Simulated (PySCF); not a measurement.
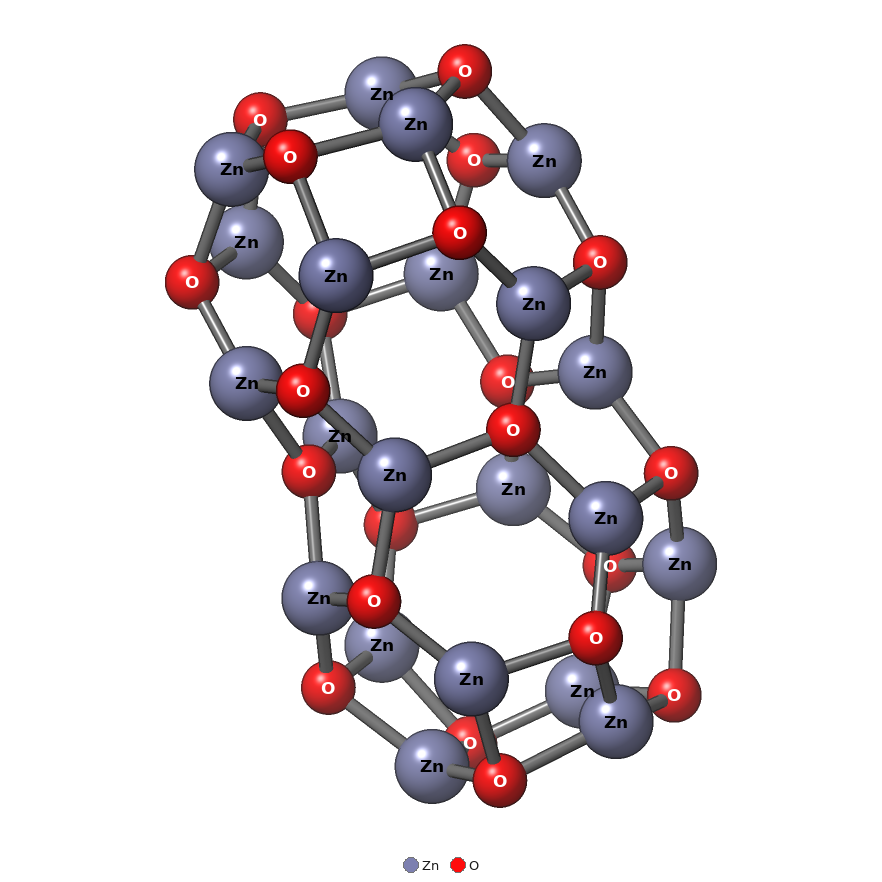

The computed structure is the end point of a GFN2-xTB optimisation. No frequency run is at hand to confirm it as a minimum. Level of theory: PBE/def2-SVP, gas phase (PySCF 2.14.0). Excitations: vertical, linear response.

Give the lowest vertical singlet excitation at this level.

Answer. 2.42 eV.

Estimate the mean static polarisability.

Answer. 406.5 bohr³.

What is the HOMO–LUMO gap?

Answer. 2.40 eV.

What is the HOMO energy (Kohn–Sham orbital)?

Answer. −5.48 eV.

The geometry is semi-empirical. Around Zn such bond lengths and angles can be off by a tenth of an ångström or more and by several degrees, and values that hang on the shape move with them.

The TDDFT PBE/def2-SVP run behind this (42 atoms in its input) needed 2.8 min (wall time) on 8 threads of Arm Neoverse N1, with a peak memory of 5.8 GiB. The host was shared with other jobs, which can slow a run.
